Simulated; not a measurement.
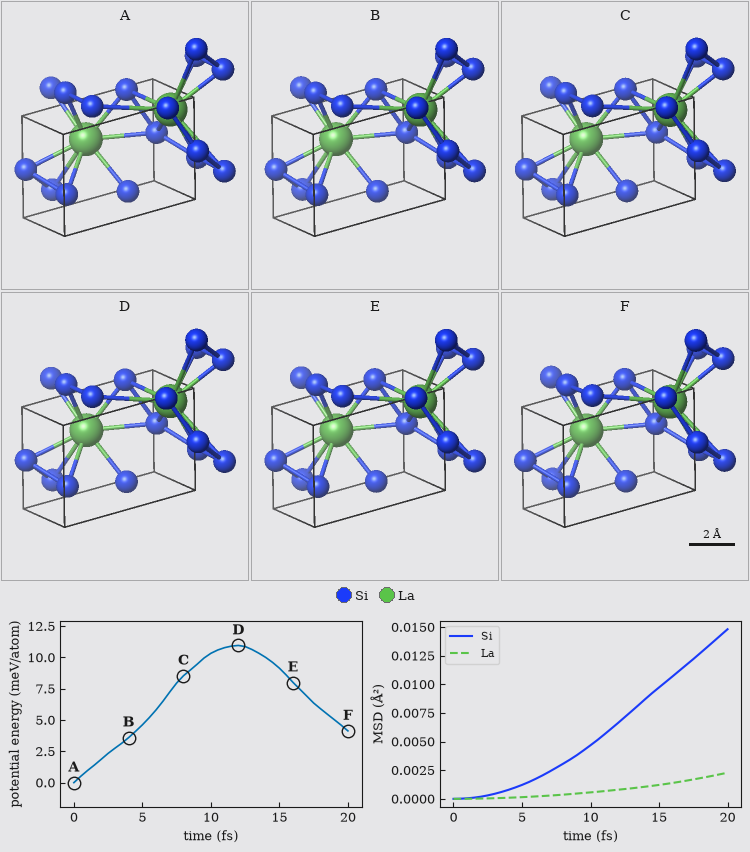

First-principles dynamics of an amorphous cell of composition LaSi2 (6 atoms in the cell), 20 fs long. Frames (A at 0 fs, B at 4 fs, C at 8 fs, D at 12 fs, E at 16 fs, F at 20 fs) and the history of the run. The picture is a ball-and-stick view of the simulation cell, seen slightly off an axis. Bonds to atoms that aren't drawn are left out.

Computed with DFT, PAW plane waves, PBE. Set-up: plane-wave cutoff 420 eV; k-point mesh 3 × 3 × 3; Fermi-Dirac smearing 0.1 eV; Langevin thermostat (NVT); set temperature 600 K; time step 0.5 fs.

Q: What happens in this trajectory?

A: Root-mean-square distances from the starting positions over the second half, with the common drift of all atoms taken out: Si 0.10 Å, La 0.04 Å. The run lasts only 20 fs, too short to tell vibration from diffusion. Over the second half the temperature averages 446 K (spread ±30 K). The potential energy in the second half lies on average 8.4 meV per atom above the first frame.

Limits of the set-up: the k-point mesh is coarse for a cell with partly filled bands; the periodic images lie only 4.6 Å apart, so the values are limited by the cell's size.

Cost: the run behind this (6 atoms in its input) took 2.2 min of wall time on 2 threads of Arm Neoverse N1, with a peak memory of 0.43 GiB. Command: `dft run input.yaml --threads 2 --pin off --max-ram 2560MiB --backend cpu --events-out ev --progress --plain --runs-dir out`. The host was shared, and the program was a development build.
